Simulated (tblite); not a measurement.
**Run report: Al3H2SO5, geometry relaxation (part 1 of 2)**

The run: geometry relaxation of Al3H2SO5, multiplicity 2, SMILES [OH][Al]1[O][Al]([OH])[O][Al]([S])[O]1. Method and program: GFN2-xTB geometry optimisation, gas phase (tblite 0.8.0).

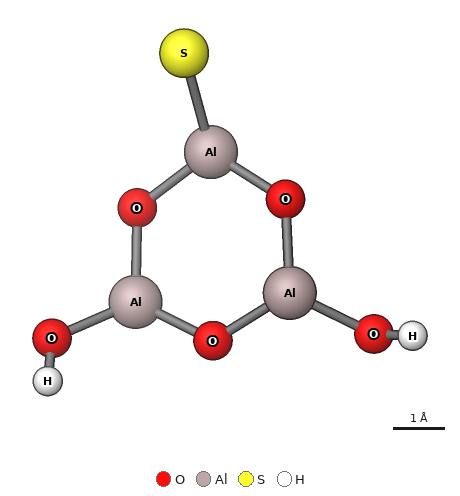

The input geometry (ball-and-stick view, seen at a tilt). Sticks mark near contacts.

Input file:
```
{"job": {"kind": "relax", "xc": "GFN2-xTB", "basis": "xTB"}, "charge": 0, "multiplicity": 2}
O      0.851359     0.816082    -0.336182
Al     0.405502    -0.181722    -1.847431
O     -0.534302     0.747453    -3.199414
O     -0.152197    -1.922320    -1.513212
Al    -0.292013    -2.687654     0.174517
O      0.250801    -4.486804     0.322035
O      0.189051    -1.591125     1.603314
Al     0.801046     0.189036     1.427396
S      2.463807     0.796096     2.790351
H     -0.123547     1.309073    -3.877096
H      0.420822    -5.072938    -0.453464
```

The first line tells a small driver script what to run in tblite; the rest is the geometry in Å.

Machine: 1 CPU thread, shared host.

Command:
```bash
OMP_NUM_THREADS=1 python <driver script> task.json out
```

Output:
```
step      E/eV     max force
  0    -765.87349    3.190
  1    -766.75489    2.706
  2    -768.67160    2.173
  3    -769.13407    1.927
  4    -769.25277    0.692
  5    -769.28572    0.514
  6    -769.30906    0.566
  7    -769.33557    0.658
  8    -769.35643    0.362
  9    -769.36486    0.311
 10    -769.36894    0.218
 11    -769.37347    0.261
 12    -769.37930    0.267
 13    -769.38552    0.261
 14    -769.39132    0.223
 15    -769.39699    0.255
 16    -769.40187    0.242
 17    -769.40591    0.211
 18    -769.41000    0.227
 19    -769.41446    0.210
 20    -769.41866    0.194
 21    -769.42177    0.135
 22    -769.42404    0.155
 23    -769.42704    0.208
 24    -769.43223    0.310
 25    -769.43876    0.313
 26    -769.44393    0.172
 27    -769.44566    0.216
 28    -769.44682    0.149
 29    -769.44777    0.122
 30    -769.45112    0.139
 31    -769.45490    0.234
 32    -769.46131    0.272
 33    -769.46816    0.209
 34    -769.47232    0.141
 35    -769.47351    0.075
 36    -769.47403    0.107
 37    -769.47473    0.073
 38    -769.47532    0.073
 39    -769.47588    0.062
 40    -769.47635    0.056
 41    -769.47679    0.072
 42    -769.47710    0.068
 43    -769.47740    0.051
 44    -769.47773    0.057
 45    -769.47804    0.057
 46    -769.47831    0.039
 47    -769.47858    0.042
 48    -769.47896    0.052
 49    -769.47957    0.091
 50    -769.48037    0.114
 51    -769.48113    0.085
 52    -769.48154    0.045
 53    -769.48168    0.040
 54    -769.48185    0.038
 55    -769.48206    0.041
 56    -769.48226    0.036
 57    -769.48238    0.029
 58    -769.48245    0.040
 59    -769.48250    0.020
 60    -769.48256    0.031
 61    -769.48263    0.045
 62    -769.48275    0.054
 63    -769.48292    0.050
 64    -769.48310    0.034
 65    -769.48321    0.024
 66    -769.48328    0.036
 67    -769.48335    0.035
 68    -769.48341    0.022
 69    -769.48346    0.014
 70    -769.48348    0.014
 71    -769.48350    0.014
 72    -769.48352    0.017
 73    -769.48357    0.016
 74    -769.48364    0.018
 75    -769.48369    0.012
 76    -769.48371    0.006
```

Trajectory as extended XYZ (Å, eV, eV/Å), 27 frames, from step=0 to step=76:
```
11
Properties=species:S:1:pos:R:3:forces:R:3 step=0 energy=-765.87349
O     0.8514    0.8161   -0.3362   -0.4850  -2.3450   0.5420
Al    0.4055   -0.1817   -1.8474   -3.0170   0.8670   0.5710
O    -0.5343    0.7475   -3.1994    2.3850  -1.2200   1.4010
O    -0.1522   -1.9223   -1.5132    0.6160   1.4190   1.8100
Al   -0.2920   -2.6877    0.1745    3.0200  -0.5850  -0.1380
O     0.2508   -4.4868    0.3220   -1.0450   2.0100  -1.2490
O     0.1891   -1.5911    1.6033   -0.4180   1.3170  -2.2300
Al    0.8010    0.1890    1.4274    0.5080  -1.8760  -2.0200
S     2.4638    0.7961    2.7904   -0.8660  -0.0950  -0.4350
H    -0.1235    1.3091   -3.8771   -0.3940  -0.4430   0.6440
H     0.4208   -5.0729   -0.4535   -0.3060   0.9490   1.1040
11
Properties=species:S:1:pos:R:3:forces:R:3 step=3 energy=-769.13407
O     0.7935    0.5967   -0.3058   -0.2890   0.2980  -0.9450
Al    0.1435   -0.1310   -1.7461    0.1790  -0.6900   1.4140
O    -0.3133    0.6514   -3.0918    0.0550  -0.1480  -0.0880
O    -0.0942   -1.7836   -1.3378   -0.0310   0.0390   0.1310
Al   -0.0155   -2.6826    0.1472    0.1180   1.8560  -0.5050
O     0.1573   -4.2969    0.2260   -0.0570  -0.2210   0.2680
O     0.1564   -1.4923    1.3855   -0.1440  -0.9900  -0.0160
Al    0.8651    0.0136    1.2461    0.9740   0.1950   0.6910
S     2.3607    0.7786    2.7317   -0.7900  -0.2900  -0.6230
H    -0.1655    1.2531   -3.7984   -0.0330   0.2110  -0.1970
H     0.3923   -4.9917   -0.3657    0.0170  -0.2600  -0.1300
11
Properties=species:S:1:pos:R:3:forces:R:3 step=6 energy=-769.30906
O     0.7807    0.6035   -0.3229    0.0080   0.2430   0.2880
Al    0.1241   -0.1472   -1.6969    0.0120   0.1710  -0.1040
O    -0.2843    0.6313   -3.0816    0.1650  -0.1510   0.0550
O    -0.0965   -1.7773   -1.3332   -0.1560  -0.0910  -0.4310
Al    0.0120   -2.6290    0.1165   -0.0180  -0.1490   0.0590
O     0.1478   -4.2748    0.2252    0.0660   0.1780  -0.1120
O     0.1573   -1.5156    1.3858    0.2820   0.0110   0.2250
Al    0.9137   -0.0011    1.2487   -0.1050  -0.3530  -0.4300
S     2.3119    0.7642    2.6978   -0.0590   0.0700   0.0810
H    -0.1734    1.2512   -3.7910   -0.0690  -0.1070   0.1830
H     0.3870   -4.9900   -0.3577   -0.1250   0.1770   0.1840
11
Properties=species:S:1:pos:R:3:forces:R:3 step=9 energy=-769.36486
O     0.7713    0.6436   -0.3088   -0.1000  -0.0270  -0.0800
Al    0.1206   -0.1403   -1.6740    0.0970   0.0040   0.0520
O    -0.2494    0.6010   -3.0731    0.0350  -0.0180  -0.1400
O    -0.1185   -1.7876   -1.3806   -0.0400   0.0870   0.0720
Al    0.0206   -2.6056    0.0980   -0.0820   0.0300  -0.0090
O     0.1505   -4.2386    0.2182    0.0360   0.0850   0.0480
O     0.1922   -1.5415    1.4152    0.1350  -0.2050  -0.1920
Al    0.9382   -0.0448    1.2115   -0.0430  -0.0140   0.0220
S     2.2722    0.7638    2.6862    0.0680   0.1070   0.1650
H    -0.1868    1.2397   -3.7665   -0.0470   0.0040   0.0450
H     0.3694   -4.9746   -0.3354   -0.0590  -0.0540   0.0170
11
Properties=species:S:1:pos:R:3:forces:R:3 step=12 energy=-769.37930
O     0.7571    0.6530   -0.3078   -0.0010  -0.0470   0.1540
Al    0.1322   -0.1360   -1.6721   -0.0440  -0.0090  -0.1110
O    -0.2353    0.5837   -3.0841    0.0440  -0.0600  -0.0710
O    -0.1318   -1.7789   -1.3855   -0.0490   0.0720   0.0370
Al    0.0083   -2.6012    0.0861   -0.0100  -0.0930  -0.1830
O     0.1587   -4.2251    0.2204    0.0110  -0.1050   0.0180
O     0.2250   -1.5705    1.4030    0.1440   0.1410   0.0390
Al    0.9404   -0.0552    1.2083    0.1400   0.1270   0.1890
S     2.2686    0.7778    2.7043   -0.1420  -0.0290  -0.0770
H    -0.1969    1.2423   -3.7583   -0.0330   0.0590  -0.0160
H     0.3540   -4.9747   -0.3234   -0.0590  -0.0570   0.0220
11
Properties=species:S:1:pos:R:3:forces:R:3 step=15 energy=-769.39699
O     0.7343    0.6532   -0.2887    0.0380  -0.0360   0.0480
Al    0.1435   -0.1257   -1.6784   -0.0800   0.1390   0.0580
O    -0.2079    0.5524   -3.1158    0.0500   0.0420  -0.1120
O    -0.1597   -1.7547   -1.3876   -0.0960  -0.0630  -0.1280
Al   -0.0061   -2.6047    0.0542    0.1940  -0.0060   0.1660
O     0.1706   -4.2209    0.2269   -0.0580  -0.1250  -0.0290
O     0.2939   -1.5951    1.3796    0.0450   0.1010  -0.0040
Al    0.9581   -0.0544    1.2263   -0.0120  -0.0040  -0.0730
S     2.2477    0.7982    2.7267   -0.0270   0.0510   0.0540
H    -0.2167    1.2546   -3.7480   -0.0110   0.0100   0.0230
H     0.3227   -4.9878   -0.3045   -0.0430  -0.1090  -0.0030
11
Properties=species:S:1:pos:R:3:forces:R:3 step=18 energy=-769.41000
O     0.7214    0.6492   -0.2717    0.0130   0.1390  -0.1790
Al    0.1302   -0.1048   -1.6735   -0.0970  -0.1130  -0.0280
O    -0.1735    0.5305   -3.1468    0.0290   0.0530   0.0500
O    -0.1910   -1.7423   -1.3976    0.0080  -0.0350   0.1070
Al    0.0183   -2.6063    0.0424    0.0900  -0.0270  -0.0560
O     0.1677   -4.2282    0.2254   -0.0440  -0.0060  -0.0690
O     0.3488   -1.6010    1.3624   -0.0110  -0.1260   0.0540
Al    0.9782   -0.0550    1.2300   -0.0010   0.0570  -0.0110
S     2.2216    0.8191    2.7465    0.0490   0.1020   0.1320
H    -0.2337    1.2658   -3.7370    0.0140   0.0260  -0.0080
H     0.2924   -5.0119   -0.2893   -0.0490  -0.0700   0.0090
11
Properties=species:S:1:pos:R:3:forces:R:3 step=21 energy=-769.42177
O     0.7159    0.6597   -0.2805   -0.0170   0.0140   0.0000
Al    0.1036   -0.1015   -1.6742    0.0350  -0.1010  -0.0400
O    -0.1448    0.5266   -3.1642   -0.0350   0.0580   0.1110
O    -0.2134   -1.7395   -1.3904    0.0530  -0.0050   0.0840
Al    0.0553   -2.6149    0.0335   -0.0700  -0.0420  -0.0200
O     0.1568   -4.2411    0.2119    0.0100   0.0070  -0.0850
O     0.3894   -1.6121    1.3555    0.1250   0.0490   0.0150
Al    0.9910   -0.0449    1.2287    0.0290   0.0610  -0.0150
S     2.2074    0.8491    2.7786   -0.1090  -0.0110  -0.0780
H    -0.2431    1.2779   -3.7301    0.0350  -0.0060   0.0060
H     0.2621   -5.0441   -0.2780   -0.0550  -0.0240   0.0230
11
Properties=species:S:1:pos:R:3:forces:R:3 step=24 energy=-769.43223
O     0.7050    0.6727   -0.2911   -0.0280  -0.1140   0.0470
Al    0.0930   -0.1150   -1.6780    0.1320   0.1650   0.1160
O    -0.1273    0.5348   -3.1596   -0.0800   0.0520   0.0130
O    -0.2250   -1.7394   -1.3717   -0.0190  -0.0560  -0.1220
Al    0.0722   -2.6257    0.0286    0.0240   0.0930   0.2950
O     0.1505   -4.2494    0.1842    0.0080  -0.0810  -0.0240
O     0.4544   -1.6197    1.3476    0.1000   0.0440  -0.1500
Al    1.0055   -0.0273    1.2202   -0.0650  -0.0770  -0.1500
S     2.1739    0.8768    2.7953   -0.0690   0.0240  -0.0400
H    -0.2445    1.2866   -3.7215    0.0440  -0.0210   0.0120
H     0.2224   -5.0792   -0.2632   -0.0460  -0.0290   0.0040
11
Properties=species:S:1:pos:R:3:forces:R:3 step=27 energy=-769.44566
O     0.6777    0.6865   -0.2953    0.0370   0.0100   0.0280
Al    0.0883   -0.1188   -1.6725   -0.0110   0.0300   0.0140
O    -0.0965    0.5417   -3.1532   -0.1270   0.1410  -0.1020
O    -0.2529   -1.7393   -1.3553    0.0430  -0.0280   0.0020
Al    0.1032   -2.6362    0.0358    0.0620   0.0180  -0.0150
O     0.1426   -4.2643    0.1356   -0.0170  -0.1580   0.0000
O     0.5953   -1.6341    1.3160   -0.0080  -0.0510  -0.0860
Al    1.0351   -0.0113    1.1930   -0.0010  -0.0750   0.0340
S     2.0947    0.9295    2.8176   -0.0240   0.0570  -0.0070
H    -0.2473    1.3009   -3.7010    0.0780  -0.1200   0.0730
H     0.1401   -5.1395   -0.2298   -0.0320   0.1740   0.0570
11
Properties=species:S:1:pos:R:3:forces:R:3 step=30 energy=-769.45112
O     0.6779    0.6892   -0.2895    0.0210  -0.0560   0.0150
Al    0.0874   -0.1134   -1.6718   -0.0180   0.0300   0.0080
O    -0.1062    0.5411   -3.1580   -0.0740  -0.0500   0.1060
O    -0.2523   -1.7378   -1.3570    0.0550   0.0290  -0.0330
Al    0.1111   -2.6401    0.0271    0.0360  -0.0110  -0.0550
O     0.1413   -4.2668    0.1415   -0.0190  -0.1260   0.0080
O     0.6156   -1.6466    1.3030    0.0260   0.0330   0.0080
Al    1.0396   -0.0188    1.1971    0.0110  -0.0190  -0.0030
S     2.0831    0.9456    2.8225   -0.0510   0.0230  -0.0430
H    -0.2417    1.3027   -3.6995    0.0440   0.0420  -0.0420
H     0.1246   -5.1399   -0.2247   -0.0310   0.1060   0.0300
11
Properties=species:S:1:pos:R:3:forces:R:3 step=33 energy=-769.46816
O     0.6785    0.6992   -0.2717   -0.0390  -0.1980  -0.0540
Al    0.0694   -0.0996   -1.6552    0.0240   0.0880   0.0850
O    -0.1691    0.5539   -3.1364   -0.0310   0.0490   0.0400
O    -0.2333   -1.7349   -1.3565    0.0350   0.0410  -0.1350
Al    0.1818   -2.6706   -0.0156    0.0010   0.0240   0.0540
O     0.1188   -4.2905    0.1459   -0.0140  -0.1840  -0.0400
O     0.7739   -1.6992    1.2390    0.0490   0.0980   0.0840
Al    1.0800   -0.0440    1.1929    0.0120   0.0730  -0.0640
S     1.9686    1.0492    2.8308   -0.0430  -0.0410  -0.0450
H    -0.1936    1.3204   -3.6921    0.0210  -0.0630   0.0490
H     0.0054   -5.1688   -0.1903   -0.0150   0.1130   0.0270
11
Properties=species:S:1:pos:R:3:forces:R:3 step=36 energy=-769.47403
O     0.6832    0.6919   -0.2751   -0.0120  -0.0390  -0.0220
Al    0.0657   -0.0993   -1.6463   -0.0300  -0.0260  -0.0370
O    -0.2065    0.5746   -3.1088   -0.0080   0.0150  -0.0220
O    -0.2105   -1.7417   -1.3615    0.0380  -0.0120  -0.0370
Al    0.2028   -2.6794   -0.0151   -0.0040   0.0330   0.0050
O     0.1088   -4.3010    0.1430    0.0250   0.0980   0.0370
O     0.8116   -1.7023    1.2322    0.0020  -0.0300   0.0260
Al    1.0902   -0.0451    1.1823    0.0130   0.0060  -0.0010
S     1.9292    1.0732    2.8182    0.0220   0.0260   0.0670
H    -0.1671    1.3186   -3.6913   -0.0080  -0.0130   0.0240
H    -0.0270   -5.1744   -0.1869   -0.0370  -0.0590  -0.0400
```

Timing: the GFN2-xTB geometry optimisation behind this (11 atoms in its input) took 1.7 s on one thread of Intel Xeon 6975P-C. The machine was shared, so the time is rough.
